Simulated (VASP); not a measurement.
# Tc: surface energy and work function by face, part 5 of 5

How do surface energy, work function and relaxation of Tc depend on the face?

VASP 6.6.1; PBE; plane waves and PAW (Tc).

So far. Step 5 (Vacuum level and density of states, 8 atoms, face …): The vacuum level lies 4.63 eV above the Fermi level at the upper face; both faces agree, as the slab has next to no dipole. Step 6 (Relaxing the slab, 12 atoms, face Tc(10-10)): The run ended after 12 ionic steps, 0.169 eV below its first step, once the forces on the free atoms met EDIFFG = -0.03.

## Step 7: Vacuum level and density of states, 12 atoms, face Tc(10-10)

The input, INCAR:

```
SYSTEM = Tc
PREC = Normal
ENCUT = 320
EDIFF = 1E-06
NELM = 120
ISMEAR = 1
SIGMA = 0.15
LREAL = .FALSE.
ALGO = Fast
GGA = PE
NBANDS = 54
LASPH = .TRUE.
LORBIT = 11
LWAVE = .FALSE.
LCHARG = .TRUE.
KPAR = 4
IDIPOL = 3
LDIPOL = .TRUE.
DIPOL = 0.5 0.5 0.5
LVHAR = .TRUE.
LVACPOTAV = .TRUE.
NEDOS = 1500
```

The input, POSCAR:

```
Tc
1.0
    2.7446112931      0.0000000000      0.0000000000
    0.0000000000      4.3866683979      0.0000000000
    0.0000000000      0.0000000000     27.6768165511
Tc
12
Direct
    0.0000000000      0.0000000000      0.2754103675
    0.5000000000      0.0000000000      0.3562748126
    0.5000000000      0.5000000000      0.3004865816
    0.0000000000      0.0000000000      0.4431621527
    0.0000000000      0.5000000000      0.3847016399
    0.5000000000      0.0000000000      0.5290280116
    0.5000000000      0.5000000000      0.4709719884
    0.0000000000      0.0000000000      0.6152983601
    0.0000000000      0.5000000000      0.5568378473
    0.5000000000      0.0000000000      0.6995134184
    0.5000000000      0.5000000000      0.6437251874
    0.0000000000      0.5000000000      0.7245896325
```

The input, KPOINTS:

```
Automatic mesh
0
Gamma
11 7 1
0 0 0
```

The projector-augmented-wave data sets are Tc (PBE family, release 64).

The run is started by

```console
$ mpirun -np 4 vasp_std
```

The program printed:

```text
[... set-up lines as in an earlier step ...]
 entering main loop
       N       E                     dE             d eps       ncg     rms          rms(c)
DAV:   1     0.332266530604E+03    0.33227E+03   -0.28411E+04  2616   0.902E+02
DAV:   2    -0.928664271016E+02   -0.42513E+03   -0.39379E+03  3138   0.221E+02
DAV:   3    -0.128949873925E+03   -0.36083E+02   -0.34174E+02  3968   0.547E+01
DAV:   4    -0.130829525580E+03   -0.18797E+01   -0.17960E+01  3760   0.121E+01
DAV:   5    -0.130928336787E+03   -0.98811E-01   -0.96940E-01  4176   0.259E+00    0.541E+01
RMM:   6    -0.159085235984E+03   -0.28157E+02   -0.13750E+02  3947   0.276E+01    0.309E+01
RMM:   7    -0.231988572929E+03   -0.72903E+02   -0.29027E+02  4564   0.454E+01    0.356E+01
RMM:   8    -0.138184566169E+03    0.93804E+02   -0.34610E+01  2977   0.178E+01    0.223E+01
RMM:   9    -0.132436278384E+03    0.57483E+01   -0.16621E+01  3947   0.849E+00    0.187E+01
RMM:  10    -0.122858211147E+03    0.95781E+01   -0.91063E+00  3514   0.677E+00    0.973E+00
RMM:  11    -0.121978083035E+03    0.88013E+00   -0.23890E+00  3837   0.366E+00    0.720E+00
RMM:  12    -0.121780598348E+03    0.19748E+00   -0.97474E-01  3950   0.205E+00    0.614E+00
RMM:  13    -0.121119906535E+03    0.66069E+00   -0.61358E-01  3804   0.161E+00    0.414E+00
RMM:  14    -0.120709007748E+03    0.41090E+00   -0.12001E+00  4036   0.208E+00    0.167E+00
RMM:  15    -0.120671755915E+03    0.37252E-01   -0.13622E-01  3904   0.863E-01    0.852E-01
RMM:  16    -0.120673479776E+03   -0.17239E-02   -0.66659E-02  3636   0.608E-01    0.896E-01
RMM:  17    -0.120661280832E+03    0.12199E-01   -0.24822E-02  3791   0.370E-01    0.399E-01
RMM:  18    -0.120661680059E+03   -0.39923E-03   -0.17119E-02  3858   0.237E-01    0.293E-01
RMM:  19    -0.120659982355E+03    0.16977E-02   -0.39570E-03  3301   0.168E-01    0.192E-01
RMM:  20    -0.120659863525E+03    0.11883E-03   -0.19637E-03  3607   0.103E-01    0.136E-01
RMM:  21    -0.120659477432E+03    0.38609E-03   -0.29346E-03  3775   0.110E-01    0.543E-02
RMM:  22    -0.120659488235E+03   -0.10803E-04   -0.32974E-04  3689   0.464E-02    0.321E-02
RMM:  23    -0.120659541401E+03   -0.53166E-04   -0.19443E-04  3369   0.342E-02    0.207E-02
RMM:  24    -0.120659572499E+03   -0.31098E-04   -0.64846E-05  3647   0.169E-02    0.232E-02
RMM:  25    -0.120659605499E+03   -0.33000E-04   -0.25025E-05  3433   0.120E-02    0.120E-02
RMM:  26    -0.120659631180E+03   -0.25681E-04   -0.14290E-05  3098   0.870E-03    0.507E-03
RMM:  27    -0.120659675322E+03   -0.44142E-04   -0.72299E-06  2647   0.601E-03    0.767E-03
RMM:  28    -0.120659706988E+03   -0.31665E-04   -0.31413E-06  2204   0.470E-03    0.297E-03
RMM:  29    -0.120659724928E+03   -0.17941E-04   -0.93421E-07  1807   0.239E-03    0.220E-03
RMM:  30    -0.120659732387E+03   -0.74584E-05   -0.48501E-07  1620   0.169E-03    0.109E-03
RMM:  31    -0.120659739085E+03   -0.66985E-05   -0.72623E-07  1637   0.175E-03    0.789E-04
RMM:  32    -0.120659739360E+03   -0.27436E-06   -0.13143E-07   946   0.101E-03
 [... a notice as in an earlier step ...]

   1 F= -.12065974E+03 E0= -.12065866E+03  d E =-.324628E-02
```

The job ended after 2.8 min (4 MPI ranks of AMD EPYC 7R43, shared host; peak memory 0.9 GiB).

OUTCAR, selected parts (step 7):

```text
   NELECT =      84.0000    total number of electrons

 dipolmoment           0.000000      0.000000     -0.000000 electrons x Angstroem

 E-fermi :   4.6737

 k-point     1 :       0.0000    0.0000    0.0000
  band No.  band energies     occupation
    ...
     44       4.2570      2.00061
     45       4.3417      2.00756
     46       4.5987      1.73993
     47       4.6195      1.56940
     48       4.7088      0.61576
     49       4.8237     -0.05024
     50       4.8790     -0.06571
     51       5.0155     -0.00587
     52       5.7111     -0.00000
     53       5.8231     -0.00000
    ...

  Total       -4.2820673     -7.4492758     -0.8396178      0.0000000      0.0000000      0.0000000
  in kB      -20.5888594    -35.8173002     -4.0370156      0.0000000      0.0000000      0.0000000
  external PRESSURE =     -20.1477251 kB  Pullay stress =       0.0000000 kB

 POSITION                                       TOTAL-FORCE (eV/Angst)
 -----------------------------------------------------------------------------------
      0.00000      0.00000      7.62248         0.000000      0.000000      0.015831
      1.37231      0.00000      9.86055         0.000000      0.000000     -0.035343
      1.37231      2.19333      8.31651         0.000000      0.000000      0.020750
      0.00000      0.00000     12.26532         0.000000      0.000000     -0.004295
      0.00000      2.19333     10.64732         0.000000      0.000000      0.008971
      1.37231      0.00000     14.64181         0.000000      0.000000      0.001016
      1.37231      2.19333     13.03501         0.000000      0.000000     -0.001016
      0.00000      0.00000     17.02950         0.000000      0.000000     -0.008971
      0.00000      2.19333     15.41150         0.000000      0.000000      0.004295
      1.37231      0.00000     19.36030         0.000000      0.000000     -0.020750
      1.37231      2.19333     17.81626         0.000000      0.000000      0.035343
      0.00000      2.19333     20.05433         0.000000      0.000000     -0.015831
 -----------------------------------------------------------------------------------
    total drift:                                0.000000     -0.000000      0.000000

  FREE ENERGIE OF THE ION-ELECTRON SYSTEM (eV)
  ---------------------------------------------------
  free  energy   TOTEN  =      -120.6597393596 eV

  energy  without entropy=     -120.6564930762  energy(sigma->0) =     -120.65865727

 vacuum level on the upper side and lower side of the slab         9.159         9.159

[... 8 parts as in an earlier step ...]

[... 9 further parts left out ...]
```

Numbers from this step:

| Quantity | Value |
| --- | --- |
| electronic cycles | 32 |
| Fermi energy | 4.674 eV |
| vacuum levels | 9.159, 9.159 eV |
| work functions of the upper and lower face | 4.485, 4.485 eV |

The planar average of the electrostatic potential oscillates, so the rows of the table below give means over windows of 2.36 Å about each position, cut where the curve ends. Its maxima inside the range that stand out by 2 % of the span (Å: eV): 9.1: -7.26, 11.4: -5.85, 13.8: -6.01, 16.3: -5.85, 18.6: -7.26. Its minima: 8.0: -21.1, 10.2: -20.1, 12.6: -20.2, 15.0: -20.2, 17.5: -20.1, 19.7: -21.1.

Zero at the Fermi level. Planar average of the electrostatic potential against height; means over each step:

| height (Å) | planar average of the electrostatic potential (eV) |
| --- | --- |
| 1.18 | 4.49 |
| 3.54 | 4.48 |
| 5.90 | 2.57 |
| 8.26 | -13.6 |
| 10.62 | -13.1 |
| 12.98 | -13.1 |
| 15.34 | -13.1 |
| 17.70 | -13.5 |
| 20.06 | -11.7 |
| 22.42 | 4.12 |
| 24.78 | 4.48 |
| 27.14 | 4.49 |

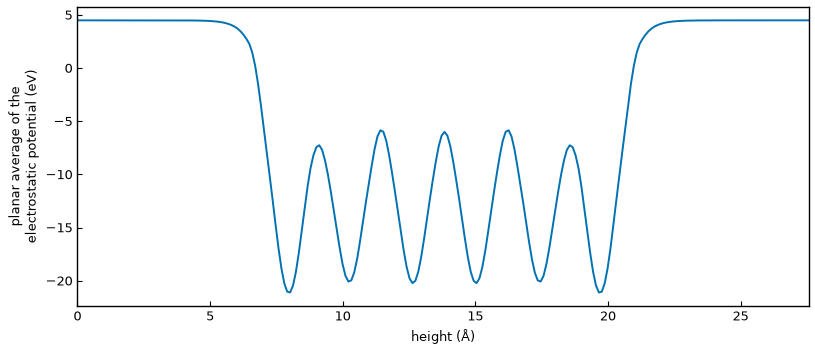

Planar average of the electrostatic potential against height.

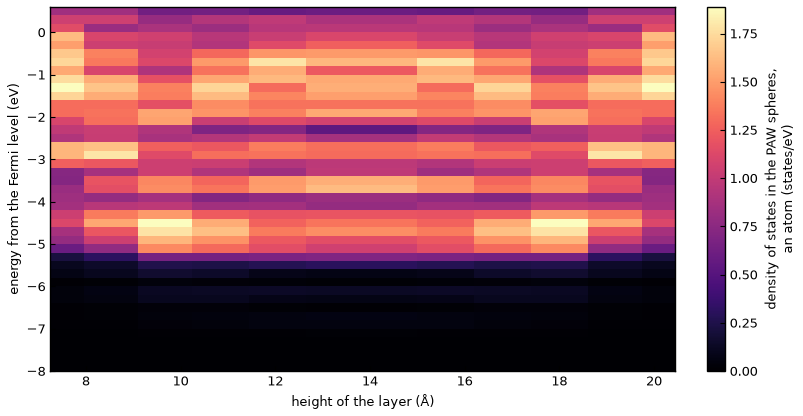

Density of states in the PAW spheres, an atom over height of the layer and energy from the Fermi level.

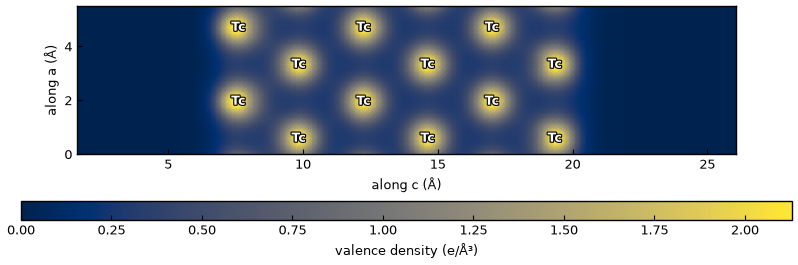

Valence density in the ca plane at fractional y = 0.000, with atoms of Tc within 0.2 Å of it. It is the smooth field of the valence electrons, not physical close to the nuclei. The map starts off the cell's origin, so that atoms lie inside it. The far vacuum is left out of the map.

The map of layer states is cut here 0.5 eV above the Fermi level, so it leaves out the states above that.

The vacuum level lies 4.49 eV above the Fermi level at the upper face; both faces agree, as the slab has next to no dipole.

The program found no field-free point at its default tolerance, but its printed level agrees with the flat part of the planar average.

On this mesh the fine structure of the density of states is sampling noise, and high empty states may be cut by the number of bands.

## Step 8: The faces side by side

This step: surfaces of a metal, PBE; plane waves and PAW (VASP 6.6.1).

No new run; the numbers come from the runs before.

Symmetric slabs, all atoms free. All faces:

| face | layers | area a surface atom (Å²) | work function (eV) | surface energy as cut (J/m²) | surface energy relaxed (J/m²) | change of the top spacing (%) |
| --- | --- | --- | --- | --- | --- | --- |
| Tc(0001) | 8 | 6.524 | 4.633 | 2.531 | 2.154 | -7.58 |
| Tc(10-10) | 12 | 12.04 | 4.485 | 2.669 | 2.557 | -12.4 |

Each surface energy is the slab's energy less its number of atoms times the bulk energy of -10.3751 eV, over twice the cell's area.

## Step 9: Results

| Item | Value |
| --- | --- |
| Tc(0001) | 2.15 J/m², 4.63 eV |
| Tc(10-10) | 2.56 J/m², 4.49 eV |

**Reading.** The cheapest face is Tc(0001) at 2.15 J/m², against 2.56 for Tc(10-10). The work functions are 4.63 eV for Tc(0001) and 4.49 eV for Tc(10-10). The densest face has the highest work function, as the smoothing of the electron density over an open face lowers the surface dipole. The densest face is also the cheapest, since it cuts the fewest bonds an area. The top spacing changes by -7.6 % on Tc(0001) and -12.4 % on Tc(10-10). Of the two ends of the prism face, the one with the short outer spacing was run. One thickness was run for each face, and bulk and slab meshes don't match, which leaves some hundredths of a J/m². The cells are 1 × 1 and can't reconstruct.

[Lines on the potential files, build, host, timing and source positions are cut from VASP's logs without a mark.]

[Logs are printed without paths, hosts, clocks, repeated set-up lines and the standing remarks that a program may print on its own settings, such as how far it seeks lower states.]

[Hosts, paths, dates, database ids (printed as entryN), source tags and the programs' standing remarks are cut or masked in the printed files.]

[Runs that stopped without an error message from VASP are left out.]

[In band tables of VASP the shares of atoms and orbitals are scaled to a sum of 1 inside the atoms' spheres.]
